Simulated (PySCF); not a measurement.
## Run report: Si$_{4}$H$_{4}$S$_{6}$, geometry relaxation

Si$_{4}$H$_{4}$S$_{6}$ ((HSi)4S6 adamantane), computed with PBE0-D3(BJ)/def2-SVP geometry optimisation, gas phase (PySCF 2.14.0).

It belongs to a series of runs on one base structure; here: H, S.

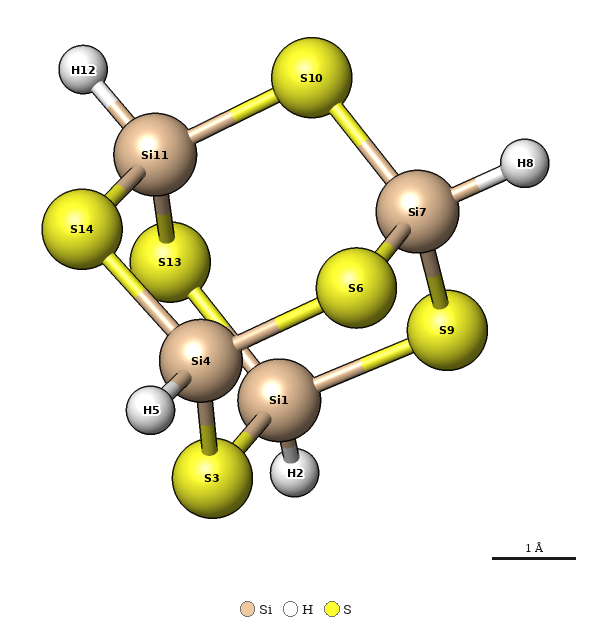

**Figure 1.** The input geometry (ball-and-stick view, seen at a tilt; atoms are numbered from 1 in the order of the input). Bond lengths as drawn: H–Si 1.34 to 1.50 Å and S–Si 2.01 to 2.26 Å.

Results in brief

```tsv
quantity	value
outcome	converged
total energy	−3547.537096 hartree
dipole moment	0.01 D
point group	Td
hardware	2 CPU threads, shared host
wall time	3.4 min (CPU time 8.2 min)
peak memory	1.4 GiB
```

Input
```
{"job": {"xc": "PBE0", "basis": "def2-SVP", "d3": "d3bj", "grid": 1, "maxiter": 40, "shake": 0.03, "kind": "geom"}, "charge": 0, "multiplicity": 1}
Si     2.063620    -0.633610     0.238290
H      3.360860    -0.952970     0.374640
S      0.811660    -1.656110     1.678630
Si    -1.069640    -1.012030     1.391990
H     -1.980820    -1.738550     2.334180
S     -1.432760     1.104950     1.775520
Si    -0.159700     2.054340     0.301110
H     -0.271310     3.491890     0.491830
S      1.893450     1.589990     0.609290
S     -0.880500     1.642080    -1.674650
Si    -0.671290    -0.493490    -1.902270
H     -1.070290    -0.814970    -3.233550
S      1.336390    -1.059910    -1.811660
S     -1.949080    -1.565440    -0.530110
```

The first line tells a small driver script what to run in PySCF; the rest is the geometry in Å.

Run as:
```bash
OMP_NUM_THREADS=2 python <driver script> task.json out
```

Log
```
step   0  E = -3547.50926410  max force = 0.097268
step   1  E = -3547.53425024  max force = 0.022222
step   2  E = -3547.53660099  max force = 0.007691
step   3  E = -3547.53687880  max force = 0.002480
step   4  E = -3547.53694412  max force = 0.000932
step   5  E = -3547.53696240  max force = 0.000720
step   6  E = -3547.53697776  max force = 0.000967
step   7  E = -3547.53699886  max force = 0.001048
step   8  E = -3547.53703288  max force = 0.001245
step   9  E = -3547.53706829  max force = 0.001037
step  10  E = -3547.53709087  max force = 0.000432
step  11  E = -3547.53709602  max force = 0.000159
optimisation converged
```

Trajectory as extended XYZ (Å, eV, eV/Å), 12 frames, from step=0 to step=11
```
14
Properties=species:S:1:pos:R:3:forces:R:3 step=0 energy=-96532.64400
Si    2.0636   -0.6336    0.2383   -5.0017   2.4706  -1.0523
H     3.3609   -0.9530    0.3746    3.3258  -0.9978   0.3554
S     0.8117   -1.6561    1.6786    2.8075  -1.0122   0.4806
Si   -1.0696   -1.0120    1.3920   -3.1053   1.1699  -0.7439
H    -1.9808   -1.7386    2.3342    0.3601   0.1387  -0.0161
S    -1.4328    1.1050    1.7755    0.2979  -0.2765  -0.0940
Si   -0.1597    2.0543    0.3011   -0.3831  -1.0535   0.0607
H    -0.2713    3.4919    0.4918   -0.0573   0.5365   0.0734
S     1.8935    1.5900    0.6093    0.6661  -1.2020  -0.1598
S    -0.8805    1.6421   -1.6746   -0.0358   0.0477  -0.2312
Si   -0.6713   -0.4935   -1.9023   -0.5971   0.6720   1.6540
H    -1.0703   -0.8150   -3.2336   -0.3981  -0.2320  -1.0805
S     1.3364   -1.0599   -1.8117    1.6913  -0.4183   0.7507
S    -1.9491   -1.5654   -0.5301    0.4295   0.1569   0.0028
14
Properties=species:S:1:pos:R:3:forces:R:3 step=1 energy=-96533.32390
Si    1.9970   -0.5810    0.2237   -0.5617   0.6004  -0.1735
H     3.4189   -0.9614    0.3775   -0.0277  -0.0689   0.0060
S     0.8423   -1.6552    1.6877    1.0075  -0.3954   0.2132
Si   -1.1141   -1.0000    1.3833   -1.1427   0.4400  -0.3816
H    -1.9687   -1.7179    2.3561    0.0636  -0.0295   0.0750
S    -1.4428    1.0941    1.7787    0.1860  -0.0640  -0.0483
Si   -0.1741    2.0144    0.2986   -0.2185  -0.0498   0.1129
H    -0.2812    3.4802    0.5029   -0.0154  -0.0409   0.0063
S     1.8951    1.5611    0.5869    0.2507  -0.3756  -0.0652
S    -0.8886    1.6476   -1.6871    0.0293  -0.0041  -0.1010
Si   -0.6587   -0.4814   -1.8789   -0.3172   0.1609   0.0626
H    -1.0821   -0.8172   -3.2622   -0.0209   0.0107   0.0757
S     1.3830   -1.0715   -1.7845    0.5245  -0.1980   0.1589
S    -1.9456   -1.5559   -0.5393    0.2426   0.0141   0.0589
14
Properties=species:S:1:pos:R:3:forces:R:3 step=2 energy=-96533.38787
Si    1.9641   -0.5499    0.2184    0.0460  -0.0403   0.0779
H     3.3871   -0.9503    0.3792   -0.1043   0.0190  -0.0062
S     0.8615   -1.6514    1.6975    0.3029  -0.1138   0.0784
Si   -1.1325   -0.9968    1.3782   -0.3955   0.0805  -0.1140
H    -1.9632   -1.7193    2.3698    0.0086  -0.0053   0.0100
S    -1.4394    1.0902    1.7766    0.0783   0.0127  -0.0028
Si   -0.1822    2.0070    0.2945   -0.0918   0.0615   0.0539
H    -0.2947    3.4705    0.5057   -0.0179  -0.0246   0.0019
S     1.8956    1.5592    0.5707    0.0614   0.0799  -0.0082
S    -0.8818    1.6481   -1.6996    0.0375  -0.0246  -0.0272
Si   -0.6438   -0.4793   -1.8753   -0.0453   0.0597  -0.0985
H    -1.0775   -0.8221   -3.2528   -0.0135   0.0076   0.0552
S     1.4101   -1.0856   -1.7744    0.0479  -0.0736  -0.0849
S    -1.9227   -1.5642   -0.5455    0.0858  -0.0388   0.0646
14
Properties=species:S:1:pos:R:3:forces:R:3 step=3 energy=-96533.39543
Si    1.9582   -0.5407    0.2219    0.0700  -0.0840   0.0753
H     3.3783   -0.9419    0.3868   -0.0529   0.0297  -0.0080
S     0.8711   -1.6477    1.7091    0.0838  -0.0025   0.0096
Si   -1.1387   -0.9981    1.3777   -0.1275   0.0103  -0.0421
H    -1.9653   -1.7211    2.3725   -0.0042   0.0025  -0.0028
S    -1.4381    1.0896    1.7746    0.0297   0.0041   0.0119
Si   -0.1897    2.0115    0.2918   -0.0153   0.0242   0.0173
H    -0.3144    3.4729    0.5034   -0.0161  -0.0058  -0.0024
S     1.8936    1.5726    0.5635   -0.0023   0.0470  -0.0175
S    -0.8761    1.6438   -1.7068    0.0217  -0.0279  -0.0072
Si   -0.6352   -0.4831   -1.8794    0.0379   0.0370  -0.0575
H    -1.0792   -0.8290   -3.2507   -0.0117   0.0014   0.0159
S     1.4210   -1.0959   -1.7744   -0.0401  -0.0002  -0.0386
S    -1.9048   -1.5768   -0.5469    0.0269  -0.0357   0.0460
14
Properties=species:S:1:pos:R:3:forces:R:3 step=4 energy=-96533.39721
Si    1.9587   -0.5343    0.2284    0.0186  -0.0431   0.0370
H     3.3781   -0.9266    0.3952   -0.0024   0.0145  -0.0037
S     0.8778   -1.6387    1.7210   -0.0060   0.0305  -0.0152
Si   -1.1417   -0.9997    1.3779   -0.0014  -0.0069  -0.0125
H    -1.9687   -1.7218    2.3728   -0.0034   0.0012  -0.0027
S    -1.4399    1.0885    1.7723    0.0035  -0.0015   0.0118
Si   -0.1978    2.0136    0.2875    0.0196  -0.0005   0.0010
H    -0.3352    3.4739    0.4959   -0.0099   0.0019  -0.0041
S     1.8888    1.5846    0.5559   -0.0247   0.0089  -0.0152
S    -0.8748    1.6356   -1.7131    0.0019  -0.0145  -0.0019
Si   -0.6272   -0.4894   -1.8826    0.0479   0.0144  -0.0137
H    -1.0778   -0.8385   -3.2499   -0.0041  -0.0044  -0.0025
S     1.4294   -1.0995   -1.7716   -0.0401   0.0198   0.0019
S    -1.8889   -1.5916   -0.5464    0.0006  -0.0202   0.0198
14
Properties=species:S:1:pos:R:3:forces:R:3 step=5 energy=-96533.39770
Si    1.9607   -0.5272    0.2355   -0.0117  -0.0051   0.0069
H     3.3814   -0.9092    0.4036    0.0179   0.0024   0.0014
S     0.8823   -1.6274    1.7311   -0.0294   0.0249  -0.0130
Si   -1.1420   -1.0008    1.3780    0.0370  -0.0084   0.0018
H    -1.9695   -1.7226    2.3726    0.0003  -0.0007  -0.0005
S    -1.4446    1.0874    1.7690   -0.0073  -0.0025   0.0048
Si   -0.2066    2.0139    0.2818    0.0217  -0.0075  -0.0042
H    -0.3544    3.4738    0.4854   -0.0045   0.0028  -0.0041
S     1.8816    1.5950    0.5494   -0.0211  -0.0036  -0.0063
S    -0.8778    1.6260   -1.7191   -0.0094  -0.0029  -0.0008
Si   -0.6199   -0.4969   -1.8838    0.0276  -0.0016   0.0062
H    -1.0715   -0.8512   -3.2492    0.0029  -0.0062  -0.0061
S     1.4371   -1.0991   -1.7659   -0.0165   0.0135   0.0121
S    -1.8763   -1.6055   -0.5452   -0.0075  -0.0052   0.0018
14
Properties=species:S:1:pos:R:3:forces:R:3 step=6 energy=-96533.39812
Si    1.9640   -0.5139    0.2465   -0.0259   0.0302  -0.0221
H     3.3876   -0.8813    0.4180    0.0228  -0.0058   0.0067
S     0.8884   -1.6089    1.7450   -0.0332   0.0061  -0.0015
Si   -1.1405   -1.0021    1.3783    0.0497  -0.0060   0.0147
H    -1.9671   -1.7246    2.3731    0.0038  -0.0022   0.0018
S    -1.4547    1.0855    1.7620   -0.0138  -0.0020  -0.0057
Si   -0.2215    2.0136    0.2715    0.0084  -0.0086  -0.0076
H    -0.3834    3.4732    0.4666    0.0007   0.0020  -0.0035
S     1.8683    1.6113    0.5416   -0.0059  -0.0092   0.0056
S    -0.8857    1.6101   -1.7289   -0.0151   0.0072   0.0009
Si   -0.6087   -0.5100   -1.8840   -0.0057  -0.0165   0.0183
H    -1.0566   -0.8744   -3.2483    0.0094  -0.0061  -0.0053
S     1.4498   -1.0969   -1.7551    0.0154   0.0002   0.0123
S    -1.8593   -1.6255   -0.5431   -0.0105   0.0108  -0.0144
14
Properties=species:S:1:pos:R:3:forces:R:3 step=7 energy=-96533.39870
Si    1.9686   -0.4909    0.2622   -0.0236   0.0539  -0.0445
H     3.3967   -0.8383    0.4414    0.0149  -0.0088   0.0104
S     0.8972   -1.5816    1.7642   -0.0244  -0.0169   0.0124
Si   -1.1367   -1.0041    1.3793    0.0450  -0.0017   0.0248
H    -1.9603   -1.7287    2.3751    0.0054  -0.0027   0.0031
S    -1.4732    1.0824    1.7491   -0.0161  -0.0005  -0.0156
Si   -0.2455    2.0125    0.2547   -0.0139  -0.0059  -0.0101
H    -0.4265    3.4716    0.4366    0.0044   0.0003  -0.0022
S     1.8465    1.6366    0.5329    0.0140  -0.0105   0.0168
S    -0.8991    1.5853   -1.7445   -0.0133   0.0143   0.0034
Si   -0.5920   -0.5310   -1.8834   -0.0401  -0.0283   0.0233
H    -1.0296   -0.9119   -3.2467    0.0132  -0.0043  -0.0020
S     1.4703   -1.0926   -1.7381    0.0440  -0.0125   0.0072
S    -1.8359   -1.6532   -0.5397   -0.0095   0.0234  -0.0270
14
Properties=species:S:1:pos:R:3:forces:R:3 step=8 energy=-96533.39962
Si    1.9749   -0.4539    0.2841   -0.0077   0.0593  -0.0530
H     3.4085   -0.7733    0.4773   -0.0025  -0.0068   0.0110
S     0.9096   -1.5432    1.7897   -0.0057  -0.0361   0.0226
Si   -1.1299   -1.0076    1.3813    0.0256   0.0036   0.0292
H    -1.9473   -1.7359    2.3795    0.0044  -0.0020   0.0029
S    -1.5036    1.0765    1.7273   -0.0132   0.0018  -0.0204
Si   -0.2824    2.0099    0.2292   -0.0378  -0.0013  -0.0110
H    -0.4900    3.4680    0.3915    0.0057  -0.0015  -0.0001
S     1.8126    1.6742    0.5244    0.0331  -0.0081   0.0241
S    -0.9184    1.5482   -1.7682   -0.0043   0.0177   0.0053
Si   -0.5672   -0.5626   -1.8814   -0.0640  -0.0342   0.0206
H    -0.9853   -0.9684   -3.2439    0.0125  -0.0010   0.0024
S     1.5025   -1.0848   -1.7131    0.0587  -0.0193  -0.0004
S    -1.8035   -1.6908   -0.5345   -0.0046   0.0277  -0.0333
14
Properties=species:S:1:pos:R:3:forces:R:3 step=9 energy=-96533.40058
Si    1.9793   -0.4227    0.2989    0.0089   0.0377  -0.0353
H     3.4161   -0.7218    0.5060   -0.0145  -0.0014   0.0063
S     0.9195   -1.5170    1.8058    0.0092  -0.0335   0.0198
Si   -1.1231   -1.0114    1.3835    0.0019   0.0056   0.0206
H    -1.9348   -1.7434    2.3837    0.0013  -0.0006   0.0010
S    -1.5301    1.0701    1.7085   -0.0055   0.0023  -0.0144
Si   -0.3124    2.0072    0.2096   -0.0413   0.0024  -0.0086
H    -0.5389    3.4640    0.3576    0.0030  -0.0025   0.0015
S     1.7850    1.7033    0.5231    0.0322  -0.0025   0.0191
S    -0.9320    1.5199   -1.7867    0.0069   0.0122   0.0047
Si   -0.5483   -0.5871   -1.8792   -0.0533  -0.0252   0.0106
H    -0.9479   -1.0117   -3.2416    0.0062   0.0018   0.0045
S     1.5290   -1.0768   -1.6949    0.0420  -0.0143  -0.0055
S    -1.7808   -1.7166   -0.5311    0.0031   0.0179  -0.0240
14
Properties=species:S:1:pos:R:3:forces:R:3 step=10 energy=-96533.40120
Si    1.9814   -0.4051    0.3041    0.0138   0.0065  -0.0074
H     3.4188   -0.6952    0.5205   -0.0123   0.0030   0.0002
S     0.9257   -1.5084    1.8103    0.0080  -0.0131   0.0065
Si   -1.1184   -1.0149    1.3848   -0.0073   0.0033   0.0066
H    -1.9269   -1.7496    2.3857   -0.0015   0.0001  -0.0011
S    -1.5456    1.0646    1.6980    0.0015   0.0002  -0.0027
Si   -0.3289    2.0055    0.2012   -0.0222   0.0031  -0.0043
H    -0.5641    3.4615    0.3435   -0.0011  -0.0016   0.0018
S     1.7705    1.7183    0.5282    0.0124   0.0006   0.0059
S    -0.9366    1.5075   -1.7956    0.0126   0.0033   0.0025
Si   -0.5395   -0.5987   -1.8781   -0.0194  -0.0080   0.0007
H    -0.9284   -1.0315   -3.2408   -0.0008   0.0025   0.0026
S     1.5436   -1.0709   -1.6879    0.0097  -0.0023  -0.0043
S    -1.7708   -1.7270   -0.5307    0.0067   0.0025  -0.0071
14
Properties=species:S:1:pos:R:3:forces:R:3 step=11 energy=-96533.40134
Si    1.9817   -0.4025    0.3036    0.0069  -0.0024   0.0013
H     3.4187   -0.6915    0.5213   -0.0042   0.0024  -0.0011
S     0.9274   -1.5105    1.8087    0.0000  -0.0014  -0.0009
Si   -1.1174   -1.0169    1.3847   -0.0012   0.0008   0.0018
H    -1.9258   -1.7526    2.3848   -0.0013  -0.0002  -0.0013
S    -1.5481    1.0620    1.6972    0.0020  -0.0011   0.0016
Si   -0.3316    2.0053    0.2021   -0.0071   0.0014  -0.0017
H    -0.5683    3.4608    0.3454   -0.0019  -0.0006   0.0013
S     1.7685    1.7200    0.5321    0.0010  -0.0004   0.0004
S    -0.9350    1.5079   -1.7958    0.0082   0.0008   0.0010
Si   -0.5387   -0.5988   -1.8785   -0.0029  -0.0013  -0.0005
H    -0.9271   -1.0310   -3.2414   -0.0018   0.0016   0.0005
S     1.5458   -1.0686   -1.6889   -0.0018   0.0026  -0.0008
S    -1.7695   -1.7275   -0.5320    0.0042  -0.0021  -0.0015
```

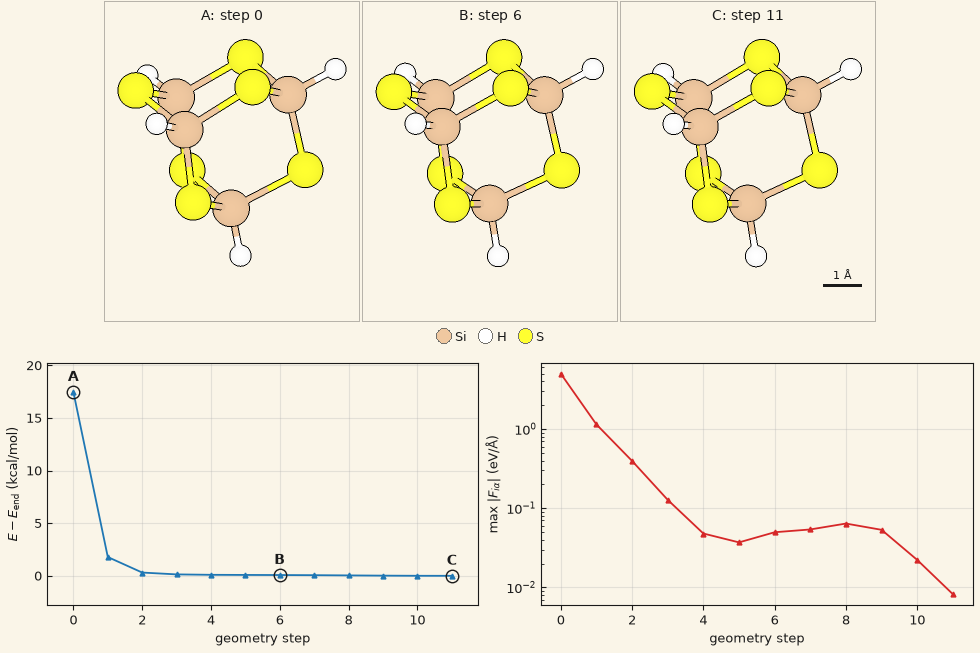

**Figure 2.** Frames of the relaxation (ball-and-stick view, seen at a tilt) above the curves, on which the letters mark them (steps are counted from 0).

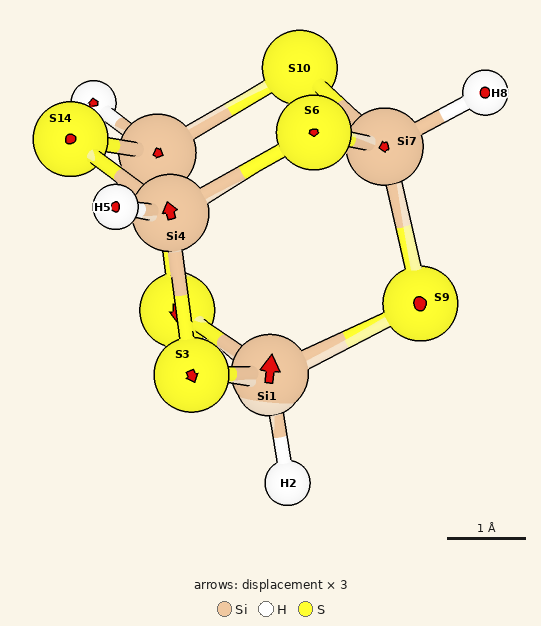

**Figure 3.** Start (faint) and end (solid) with the displacements as red arrows, magnified 3 times (ball-and-stick view, seen at a tilt). The two geometries are laid on each other by the best rigid fit. The energy falls by 17.5 kcal/mol in 11 geometry steps. The largest force component goes from 5 to 0.0082 eV/Å. The largest move after the best rigid fit is that of Si1, 0.13 Å. Largest moves by element: Si 0.13 Å, S 0.08 Å, H 0.04 Å. Among the contacts that change: Si1–H2 1.343 → 1.482 Å, S3–Si4 2.009 → 2.146 Å, Si1–S9 2.261 → 2.145 Å, Si1–S13 2.217 → 2.146 Å. Among the angles that change: H2–Si1–S3 112.3° → 105.8°, H2–Si1–S13 111.4° → 105.8°, Si1–S13–Si11 107.7° → 102.2°. (Atoms are counted from 1 in the order of the input.)

Hardware used: 2 threads of Intel Xeon Platinum 8581C. The machine was shared with other jobs.
